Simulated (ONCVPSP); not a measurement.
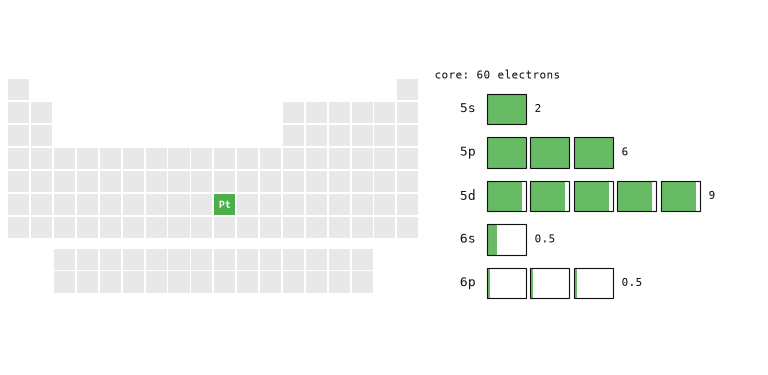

Fig. 1: Left, the place of platinum in the periodic table; right, the valence shells of the reference configuration: a box for each of the 2l + 1 orbitals, shaded by the share of the shell that is filled, with the electron count at the right.

# Pseudopotential generation, with input and output: Pt

System: platinum (Pt, Z = 78), core [Kr] 4d10 4f14, reference valence 5s2 5p6 5d9 6s0.5 6p0.5, valence charge 18.
Method: ONCV potential, PBEsol, scalar-relativistic, made with ONCVPSP 4.0.1.

Input:
```
# ATOM AND REFERENCE CONFIGURATION
# atsym  z   nc   nv     iexc    psfile
  Pt 78.00   10    5  -116133      upf
#
#   n    l    f
    1    0    2.00
    2    0    2.00
    2    1    6.00
    3    0    2.00
    3    1    6.00
    3    2   10.00
    4    0    2.00
    4    1    6.00
    4    2   10.00
    4    3   14.00
    5    0    2.00
    5    1    6.00
    5    2    9.00
    6    0    0.50
    6    1    0.50
#
# PSEUDOPOTENTIAL AND OPTIMIZATION
# lmax
    2
#
#   l,   rc,      ep,       ncon, nbas, qcut
    0    1.20    0.00    4    9    9.50
    1    1.60    0.00    4    7    6.80
    2    1.40    0.00    4    8    7.20
#
# LOCAL POTENTIAL
# lloc, lpopt,  rc(5),   dvloc0
    4    5    1.05    3.00
#
# VANDERBILT-KLEINMAN-BYLANDER PROJECTORs
# l, nproj, debl
    0    2    4.00
    1    2    1.40
    2    2    0.50
#
# MODEL CORE CHARGE
# icmod, fcfact, rcfact
    3    4.75    1.35
#
# LOG DERIVATIVE ANALYSIS
# epsh1, epsh2, depsh
   -5.00    5.00    0.04
#
# OUTPUT GRID
# rlmax, drl
    6.00    0.01
#
# TEST CONFIGURATIONS
# ncnf
    4
# nvcnf
#   n    l    f
    5
    5    0    2.00
    5    1    6.00
    5    2    9.00
    6    0    1.00
    6    1    0.00
#
    5
    5    0    2.00
    5    1    6.00
    5    2    9.00
    6    0    0.00
    6    1    0.00
#
    5
    5    0    2.00
    5    1    6.00
    5    2    8.00
    6    0    0.00
    6    1    0.00
#
    5
    5    0    2.00
    5    1    6.00
    5    2    8.00
    6    0    2.00
    6    1    0.00
#
```

Hardware: 1 CPU thread, shared host.

Run as:
```bash
oncvpsp.x < Pt.dat > Pt.out
```

The program's output (extracts):
```
ONCVPSP  (Optimized Norm-Conservinng Vanderbilt PSeudopotential)
scalar-relativistic version 4.0.1

#   n    l    f        energy (Ha)
    1    0    2.00    -2.8816040E+03
    2    0    2.00    -5.0626018E+02
    2    1    6.00    -4.3875081E+02
    3    0    2.00    -1.1893977E+02
    3    1    6.00    -9.9284922E+01
    3    2   10.00    -7.7977892E+01
    4    0    2.00    -2.5576815E+01
    4    1    6.00    -1.9131727E+01
    4    2   10.00    -1.1309787E+01
    4    3   14.00    -2.6170914E+00
    5    0    2.00    -3.7841386E+00
    5    1    6.00    -2.1000287E+00
    5    2    9.00    -2.6536497E-01
    6    0    0.50    -2.3882985E-01
    6    1    0.50    -4.9800617E-02

Reference configufation results
  iterations    29
  all-electron total energy (Ha)   -1.84082723D+04

Begin loop to  construct optimized pseudo wave functions
and semi-local pseudopoentials for all angular momenta

Calculating optimized projector #   1

 for l=   0

    Fraction of norm inside rc  0.805974
    Optimizing pswf for qcut=   9.49 a_B^-1,  ecut=  45.07 Ha
    Residual kinetic energy error=  2.50D-05 Ha
 ERROR pspot:  first pseudo wave function has node,          program will stop
 ERROR pspot: try changing psp parameters for this l
```

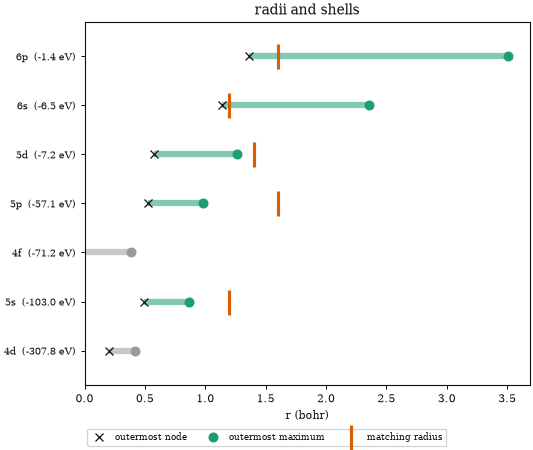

Fig. 2: Outer shells of the all-electron reference atom: each bar runs from the outermost node (or the nucleus) to the outermost maximum of u(r); the tick is the radius chosen for the pseudo-wave. Shells without a tick have no pseudo-wave of their own. Levels, nodes and maxima are from ld1.x, scalar-relativistic.

- Radii against the shells: 5s: 1.20 bohr, outside the maximum; 5p: 1.60 bohr, outside the maximum; 5d: 1.40 bohr, outside the maximum; 6s: 1.20 bohr, between node and maximum; 6p: 1.60 bohr, between node and maximum.

What the run reported:

| quantity | value |
| --- | --- |
| outcome | ended with an error |

Diagnosis:

The generator stopped with the message “ERROR pspot: first pseudo wave function has node, program will stop”. In words: the optimised pseudo-wave of the first projector has a node, so the radial equation cannot be inverted for a potential. It was at work on the s channel when it stopped.

The ONCVPSP run behind this lasted 0.28 s of wall time on one thread (processor not recorded).
